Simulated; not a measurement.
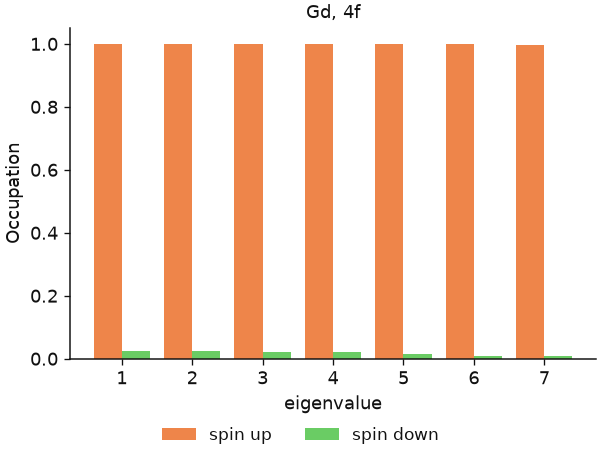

Eigenvalues of the local occupation matrix of the f shell (Löwdin-orthogonalised atomic projectors). System: GdCu₂Si₂, space group I4/mmm, 5 atoms in the cell. Computed with an electronic-structure code: DFT PBE, scalar-relativistic, plane waves, PAW, spin-polarised, 6×6×6 k mesh, 420 eV cutoff, Gaussian smearing of 0.1 eV.

Counting eigenvalues over 0.6 as filled, Gd has 7 filled f states (f⁷), 7 up and 0 down; the eigenvalues sum to 7.1.

The run may have settled in a state above the lowest, so this need not be the ground state. The atoms aren't at rest in this cell (largest force 1.4 eV/Å), so the relaxed material can differ. The k mesh is coarse for this system. The cell is at 5 GPa in this functional. Spin-orbit coupling is left out, which matters for Gd. Open shells can settle in several states, and this one need not be the lowest.

The PBE single point behind this (5 atoms in its input) needed 3.9 s (wall time) on 8 threads of Arm Neoverse V2, with a peak memory of 0.62 GiB. The host was shared, so the time is rough. The program was a development build.
